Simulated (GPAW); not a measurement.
**C3H4: solvation calculation (part 1 of 2)**

System: C3H4, SMILES C1=CC1.
Method: PBE/dzp, scalar-relativistic datasets, continuum, electrostatics alone, water's cavity solvent THF (GPAW 26.7.0).

The geometry comes from this level: GFN2-xTB. Figures and captions count atoms from 1; the log counts them from 0 in places.

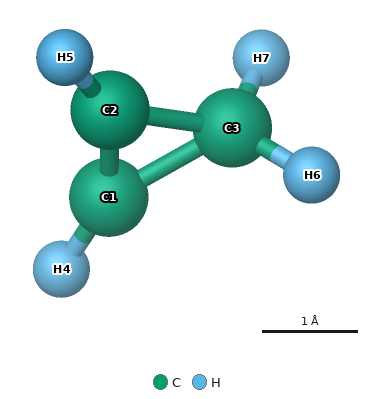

The input geometry (ball-and-stick view, seen at a tilt; atoms are numbered from 1 in the order of the input). Bond lengths as drawn: C–C 1.30 to 1.50 Å and C–H 1.06 to 1.09 Å.

### Input file (solv.py)
```python
import numpy as np
from ase import Atoms
from ase.units import Bohr, Debye, kcal, mol
from gpaw import GPAW
from gpaw.solvation import EffectivePotentialCavity, GradientSurface, LinearDielectric, Power12Potential, SolvationGPAW

# Structure
positions_bohr = np.array(
              [[ -1.435871,  -0.472091,  -0.722329],
               [  0.405214,   1.063954,  -1.226848],
               [  0.638860,  -0.367174,   1.207932],
               [ -3.192069,  -1.322582,  -1.187239],
               [  1.292894,   2.418188,  -2.410875],
               [  0.319553,   0.598457,   2.988318],
               [  1.971400,  -1.918752,   1.351041]])
atoms = Atoms('CCCHHHH', positions=positions_bohr * Bohr)
atoms.set_cell([12.0, 12.0, 12.0])
atoms.center()

# DFT calculator
calculator = GPAW(mode='lcao',
                  basis='dzp',
                  h=0.2,
                  xc='PBE',
                  maxiter=150,
                  legacy_gpaw=True,
                  txt='-')
atoms.calc = calculator
e_gas = atoms.get_potential_energy()
mu_gas = np.linalg.norm(atoms.get_dipole_moment()) / Debye

# Dielectric constant of THF; cavity of the water model, electrostatics alone
solvent = dict(cavity=EffectivePotentialCavity(effective_potential=Power12Potential(atomic_radii={'H': 1.09}, u0=0.18),
                                               temperature=298.15, surface_calculator=GradientSurface()),
               dielectric=LinearDielectric(epsinf=7.43),
               interactions=[])
calculator = SolvationGPAW(mode='lcao',
                           basis='dzp',
                           h=0.2,
                           xc='PBE',
                           maxiter=150,
                           txt='-',
                           **solvent)
atoms.calc = calculator
e_sol = atoms.get_potential_energy()
mu_sol = np.linalg.norm(atoms.get_dipole_moment()) / Debye
dg = (e_sol - e_gas) / (kcal / mol)
print(f'Electrostatic solvation energy = {dg:.2f} kcal/mol')
print(f'Dipole {mu_gas:.3f} D in gas, {mu_sol:.3f} D in solution')
```

Machine: 1 thread of Arm Neoverse V1, 24 GiB of memory available, shared host.

Command:
```bash
python3 solv.py
```

### Log
```
___ ___ ___ _ _ _
 |   |   |_  | | | |
 | | | | | . | | | |
 |__ |  _|___|_____|  26.7.0
 |___|_|

units:  Angstrom and eV
cores:  1
OpenMP: False

Versions:
  Python: 3.12.14
  ASE:    3.29.0
  Numpy:  2.5.5
  Scipy:  1.18.1
  Libxc:  7.0.0

        _gpaw.cpython-312-aarch64-linux-gnu.so

Input parameters:
  basis: dzp
  h: 0.2
  maxiter: 150
  mode: lcao
  xc: PBE

System changes: positions, numbers, cell, pbc, initial_charges, initial_magmoms

Initialize ...

species:
  C:
    name:    Carbon
    Z:       6.0
    valence: 4
    core:    2
    charge:  0.0  # [|e|]
    file:    C.PBE.gz
    compensation charges:
      type: gauss
      rc: 0.20  # [Å]
      lmax: 2
    cutoffs:
      filter: 1.14  # [Å]
      core: 1.14  # [Å]
    projectors
    | kind |    occ | energy [eV] | rcut [Å] |
    |------|--------|-------------|----------|
    |   2s |  2.000 |     -13.751 |    0.635 |
    |   2p |  2.000 |      -5.284 |    0.635 |
    |    s |        |      13.461 |    0.635 |
    |    p |        |      21.927 |    0.635 |
    |    d |        |       0.000 |    0.635 |

    LCAO basis set for C:
      Name: dzp
      File: C.dzp.basis.gz
      Number of radial functions: 5
      Number of spherical harmonics: 13
        l=0, rc=5.5469 Bohr: 2s-sz confined orbital
        l=1, rc=6.6719 Bohr: 2p-sz confined orbital
        l=0, rc=3.0312 Bohr: 2s-dz split-valence wave
        l=1, rc=3.7500 Bohr: 2p-dz split-valence wave
        l=2, rc=6.6719 Bohr: d-type Gaussian polarization
      Number of RI-basis functions 0

  H:
    name:    Hydrogen
    Z:       1.0
    valence: 1
    core:    0
    charge:  0.0  # [|e|]
    file:    H.PBE.gz
    compensation charges:
      type: gauss
      rc: 0.15  # [Å]
      lmax: 2
    cutoffs:
      filter: 0.85  # [Å]
      core: 0.53  # [Å]
    projectors
    | kind |    occ | energy [eV] | rcut [Å] |
    |------|--------|-------------|----------|
    |   1s |  1.000 |      -6.494 |    0.476 |
    |    s |        |      20.717 |    0.476 |
    |    p |        |       0.000 |    0.476 |

    LCAO basis set for H:
      Name: dzp
      File: H.dzp.basis.gz
      Number of radial functions: 3
      Number of spherical harmonics: 5
        l=0, rc=6.4219 Bohr: 1s-sz confined orbital
        l=0, rc=3.6094 Bohr: 1s-dz split-valence wave
        l=1, rc=6.4219 Bohr: p-type Gaussian polarization
      Number of RI-basis functions 0

Reference energy: -3132.844995  # eV

Spin-paired calculation

Convergence criteria:
 Maximum [total energy] change in last 3 cyles: 0.0005 eV / valence electron
 Maximum integral of absolute [dens]ity change: 0.0001 electrons / valence electron
 Maximum integral of absolute [eigenst]ate change: 4e-08 eV^2 / valence electron
 Maximum number of scf [iter]ations: 150
 (Square brackets indicate name in SCF output, whereas a 'c' in
 the SCF output indicates the quantity has converged.)

Symmetries present (total): 1

  ( 1  0  0)
  ( 0  1  0)
  ( 0  0  1)

1 k-point (Gamma)
1 k-point in the irreducible part of the Brillouin zone
       k-points in crystal coordinates                weights
   0:     0.00000000    0.00000000    0.00000000          1/1

Wave functions: LCAO
  Diagonalizer: Serial LAPACK
  Atomic Correction: dense with blas
  Data-type: float

Occupation numbers: # Zero width

Eigensolver
   LCAO using direct dense diagonalizer

Densities:
  Coarse grid: 60*60*60 grid
  Fine grid: 120*120*120 grid
  Total Charge: 0.000000

Density mixing:
  Method: separate
  Backend: msr1
  Linear mixing parameter: 0.05
  old densities: 10
  Width of damping distribution: 1.1
  Damping of long wavelength oscillations: 1  # (no daming)

Hamiltonian:
  XC and Coulomb potentials evaluated on a 120*120*120 grid
  Using the PBE Exchange-Correlation functional
  Interpolation: tri-quintic (5. degree polynomial)
  Poisson solver: FastPoissonSolver using
    Stencil: 6*3+1=19 point O(h^6) finite-difference Laplacian
    FFT axes: []
    FST axes: [np.int64(0), np.int64(1), np.int64(2)]

XC parameters: PBE with 2 nearest neighbor stencil

Memory estimate:
  Process memory now: 286.06 MiB
  Calculator: 110.86 MiB
    Density: 75.82 MiB
      Arrays: 41.70 MiB
      Localized functions: 2.78 MiB
      Mixer: 31.34 MiB
    Hamiltonian: 27.50 MiB
      Arrays: 27.28 MiB
      XC: 0.00 MiB
      Poisson: 0.00 MiB
      vbar: 0.22 MiB
    Wavefunctions: 7.54 MiB
      C [qnM]: 0.01 MiB
      S, T [2 x qmm]: 0.05 MiB
      P [aqMi]: 0.00 MiB
      BasisFunctions: 7.47 MiB
      Eigensolver: 0.00 MiB

Total number of cores used: 1

Number of atoms: 7
Number of atomic orbitals: 59
Number of bands in calculation: 14
Number of valence electrons: 16
Bands to converge: occupied

... initialized

Initializing position-dependent things.

Density initialized from atomic densities
        .----------------------------.
       /|                            |
      / |                            |
     /  |                            |
    /   |                            |
   /    |                            |
  /     |                            |
 *      |                            |
 |      |                            |
 |      |           H                |
 |      |                            |
 |      |           C H              |
 |      |      H  C  CH              |
 |      |                            |
 |      |                            |
 |      .----------------------------.
 |     /                            /
 |    /                            /
 |   /                            /
 |  /                            /
 | /                            /
 |/                            /
 *----------------------------*

Atomic positions and initial magnetic moments

Positions:
   0 C      5.563145    5.618035    5.464975    ( 0.0000,  0.0000,  0.0000)
   1 C      6.537405    6.430875    5.197995    ( 0.0000,  0.0000,  0.0000)
   2 C      6.661045    5.673555    6.486425    ( 0.0000,  0.0000,  0.0000)
   3 H      4.633805    5.167975    5.218955    ( 0.0000,  0.0000,  0.0000)
   4 H      7.007145    7.147505    4.571435    ( 0.0000,  0.0000,  0.0000)
   5 H      6.492075    6.184545    7.428565    ( 0.0000,  0.0000,  0.0000)
   6 H      7.366195    4.852495    6.562155    ( 0.0000,  0.0000,  0.0000)

Unit cell:
           periodic     x           y           z      points  spacing
  1. axis:    no    12.000000    0.000000    0.000000    60     0.2000
  2. axis:    no     0.000000   12.000000    0.000000    60     0.2000
  3. axis:    no     0.000000    0.000000   12.000000    60     0.2000

  Lengths:  12.000000  12.000000  12.000000
  Angles:   90.000000  90.000000  90.000000

Effective grid spacing dv^(1/3) = 0.2000

iter:   1 00:00:02   -39.216722        c
iter:   2 00:00:02   -38.902209        c -0.74
iter:   3 00:00:03   -37.396877        c -0.77
iter:   4 00:00:03   -37.377299        c -1.52
iter:   5 00:00:04   -37.377193        c -2.10
iter:   6 00:00:04   -37.376933c       c -2.54
iter:   7 00:00:05   -37.376926c       c -3.27
iter:   8 00:00:06   -37.376924c       c -3.69
iter:   9 00:00:06   -37.376924c       c -4.42c

Converged after 9 iterations.

Dipole moment: (-0.045869, 0.026643, -0.086921) |e|*Ang

Energy contributions relative to reference atoms: (reference = -3132.844995)

Kinetic:        +31.984224
Potential:      -33.650800
External:        +0.000000
XC:             -36.030636
Entropy (-ST):   +0.000000
Local:           +0.320288
SIC:             +0.000000
--------------------------
Free energy:    -37.376924
Extrapolated:   -37.376924

 Band  Eigenvalues  Occupancy
    0    -21.77257    2.00000
    1    -14.67472    2.00000
    2    -13.97564    2.00000
    3    -12.37797    2.00000
    4    -10.57820    2.00000
    5     -8.35316    2.00000
    6     -7.04452    2.00000
    7     -5.96479    2.00000
    8     -0.71857    0.00000
    9      2.60798    0.00000
   10      2.78956    0.00000
   11      3.14037    0.00000
   12      3.84503    0.00000
   13      4.24134    0.00000

Fermi level: -3.34168

Gap: 5.246 eV
Transition (v -> c):
  (s=0, k=0, n=7, [0.00, 0.00, 0.00]) -> (s=0, k=0, n=8, [0.00, 0.00, 0.00])
No difference between direct/indirect transitions

  ___ ___ ___ _ _ _
 |   |   |_  | | | |
 | | | | | . | | | |
 |__ |  _|___|_____|  26.7.0
 |___|_|

units:  Angstrom and eV
cores:  1
OpenMP: False

Versions:
  Python: 3.12.14
  ASE:    3.29.0
  Numpy:  2.5.5
  Scipy:  1.18.1
  Libxc:  7.0.0

        _gpaw.cpython-312-aarch64-linux-gnu.so

Input parameters:
  basis: dzp
  h: 0.2
  maxiter: 150
  mode: lcao
  xc: PBE

Implicit solvation parameters:
Cavity:  EffectivePotentialCavity
  Surface Calculator: GradientSurface with 3 nn
  Volume Calculator: None
  EffectivePotentialCavity
    Potential: Power12Potential
      u0: 0.18eV
      pbc_cutoff: 1e-06
      tiny: 1e-10
    temperature: 298.15K
Dielectric:
  Type: LinearDielectric
  Solvent dielectric constant: 7.43

Timing:                              incl.     excl.
```

Timing: the GPAW run behind this (7 atoms in its input) took 34 s of wall time on one thread of Arm Neoverse V1. The machine was shared with other jobs, which can slow a run.
